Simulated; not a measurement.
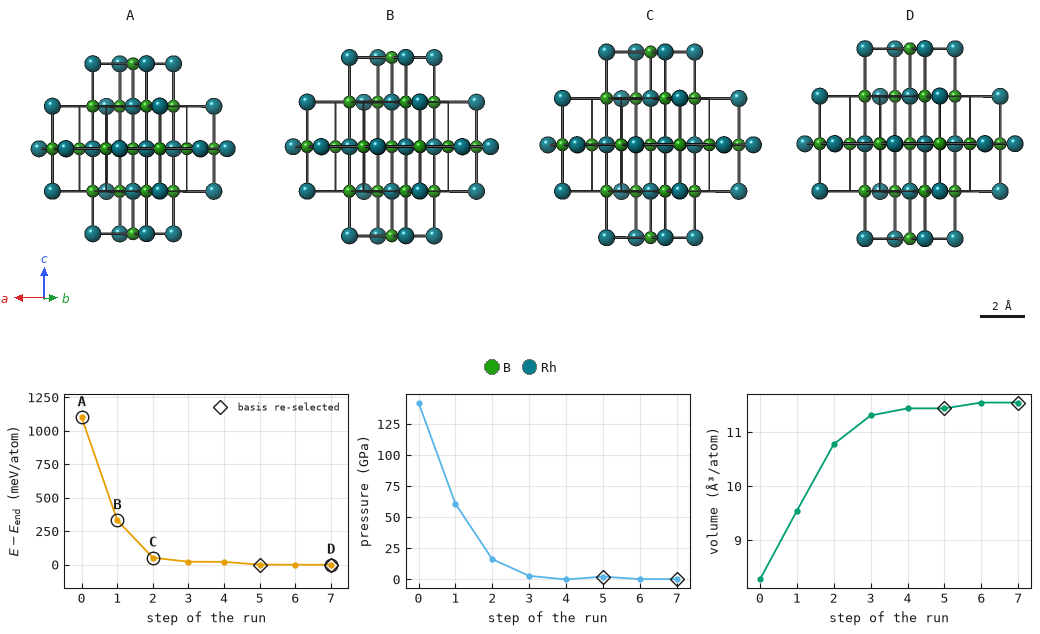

Frames of a relaxation of a crystal of B$_{4}$Rh$_{3}$ (a generated structure, set up in Pm-3m) (coarse preliminary run), marked on the history of the run. A ball-and-stick model of the cell of the calculation, seen from a free direction.

Computed with DFT PBE, scalar-relativistic, plane waves, PAW.

The input:
```yaml
crystal:
  lattice:
    - [3.86943758, 0.0, 0.0]
    - [0.0, 3.86943758, 0.0]
    - [0.0, 0.0, 3.86943758]
  atoms:
    - { symbol: B, position: [0.5, 0.5, 0.5] }
    - { symbol: B, position: [0.5, 0.0, 0.0] }
    - { symbol: B, position: [0.0, 0.5, 0.0] }
    - { symbol: B, position: [0.0, 0.0, 0.5] }
    - { symbol: Rh, position: [0.5, 0.5, 0.0] }
    - { symbol: Rh, position: [0.0, 0.5, 0.5] }
    - { symbol: Rh, position: [0.5, 0.0, 0.5] }
basis:
  ecutwfc: 420
kpoints:
  mp_grid: { grid: [4, 4, 4] }
hamiltonian:
  xc: pbe
scf:
  occupations: { method: gaussian, width: 0.1 }
  lower_state_search: "off"
output:
  forces: true
  stress: true
  eigenvalues: true
relax:
  adjacent_minimum: "off"
  f_tol: 0.04
  max_steps: 70
  cell: { stress_tol: 0.4 }
```

Launched with:
```bash
dft run input.yaml --threads 1 --pin off --max-ram 2048MiB --backend cpu --events-out ev --progress --plain --runs-dir out
```

What happens along the run?

Answer. No atom moves by more than 0.005 Å relative to the cell. The drawn cell changes as follows: a = b = c 3.869 → 4.324 Å (+11.8 %); the volume changes by +39.6 %. Among the contacts that change: Rh5–Rh6 2.736 → 3.058 Å, B1–Rh5 1.935 → 2.162 Å. The space group stays Pm-3m (No. 221). The energy falls by 1102 meV per atom in 5 accepted moves (7 points after the start). All forces vanish by symmetry, so only the cell relaxes. The pressure goes from 142.33 to 0.27 GPa. The SCF was repeated twice at an unchanged geometry on a basis and grid sized afresh for the cell, which shifted the energy by 20.7 meV per atom at most. Energy changes below include the shifts from bases selected anew. From step 0 to 1: volume +15.3 %, energy −769 meV per atom. From step 1 to 2: volume +12.9 %, energy −280 meV per atom. From step 2 to 7: volume +7.1 %, energy −52.6 meV per atom.

| step | E − E(0), meV/atom | pressure, GPa | volume, Å³/atom | note |
| --- | --- | --- | --- | --- |
| 0 | 0.00 | 142.33 | 8.276 |  |
| 1 | -769.22 | 60.91 | 9.547 |  |
| 2 | -1049.04 | 16.25 | 10.780 |  |
| 3 | -1079.21 | 2.90 | 11.311 |  |
| 4 | -1080.20 | -0.01 | 11.443 |  |
| 5 | -1100.85 | 2.34 | 11.443 | same geometry, new basis |
| 6 | -1101.61 | 0.28 | 11.550 |  |
| 7 | -1101.68 | 0.27 | 11.550 | same geometry, new basis |

Limits of the set-up: the k-point mesh may be coarse for a cell with partly filled bands.

The PBE cell relaxation behind this (7 atoms in its input) took 27 s on one thread of Arm Neoverse N1. The host was shared, so the time is rough. The program was a development build.
